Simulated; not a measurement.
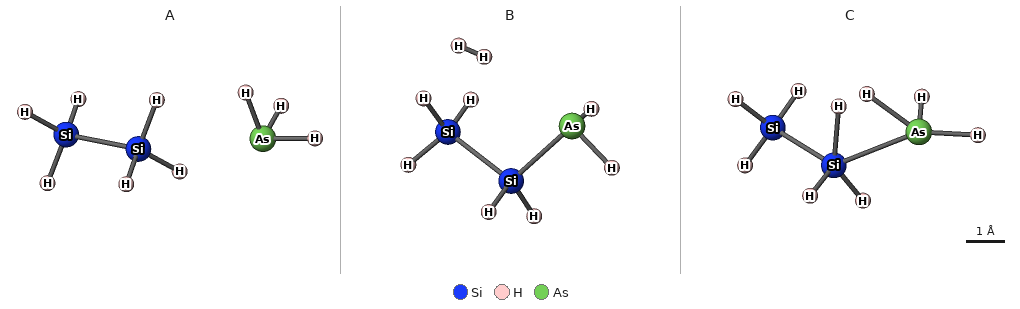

Three geometries of Si2AsH9: a saddle point and the two minima that it joins, in shuffled order. A ball-and-stick model, seen at a tilt. Sticks join atoms that are closer than about 1.2 times the sum of their covalent radii (a little more with hydrogen).

Stationary points at PBE0-D4/def2-TZVP, single-point energies with CCSD(T)/CBS, SPW92 (LDA), PBE0-D4, CAM-B3LYP-D4 (def2-TZVPP where no basis is named). The energies are electronic, without zero-point or thermal terms, and both ends are the minima reached downhill from the saddle, with any fragments still in contact. CCSD(T)/CBS stands for a frozen-core estimate: MP2 correlation extrapolated from def2-TZVPP and def2-QZVPP, CCSD(T) minus MP2 from the smaller set.

Q: Which frame is the transition state, what reaction does it lead through, and what barrier is to be expected?

A: Frame C is the saddle point. Counted by bonded pieces, A holds AsH₃ + Si₂H₆ and B holds H₂ + Si₂AsH₇. From A over the saddle to B, bonds form: As–Si (3.86 → 2.68 → 2.37 Å), H–H (3.26 → 1.06 → 0.75 Å). Bonds break: H–Si (1.49 → 1.79 → 4.67 Å), As–H (1.52 → 1.73 → 3.34 Å). The saddle has one imaginary mode, 1414i cm⁻¹. With CCSD(T)/CBS the barrier is 2.60 eV from A and 2.72 eV from B, and B lies 0.12 eV below A.

```tsv
level	barrier from A (eV)	barrier from B (eV)	B less A (eV)
CCSD(T)/CBS	2.60	2.72	−0.12
SPW92 (LDA)	1.78	1.88	−0.10
PBE0-D4	2.33	2.47	−0.15
CAM-B3LYP-D4	2.72	2.73	−0.01
```

Against CCSD(T)/CBS, CAM-B3LYP-D4 comes closest on the barrier from A (+0.12 eV) and SPW92 (LDA) misses most (−0.83 eV).

Limits of the set-up: the start holds two separate molecules, 3.3 Å apart at their closest, whose relative position is a soft coordinate.

Cost: 12 of the runs behind this (inputs of 12 atoms) needed 0.8 s to 1.7 min of wall time each (median 2.2 s), on 8 threads of Arm Neoverse V1. Among them: PBE0-D4/def2-TZVPP (3 runs), 2.1 to 2.4 s each; CAM-B3LYP-D4/def2-TZVPP (3 runs), 1.9 to 2.3 s each; PBE0-D4/def2-TZVP vibrational analysis (3 runs), 91 s to 1.7 min each. Launch command: `dft run in.yaml --threads 8 --pin off --events-out ev --progress --plain --max-ram 19148MiB`. Each time covers all that its run computed. The hosts were shared, and the program was a development build.
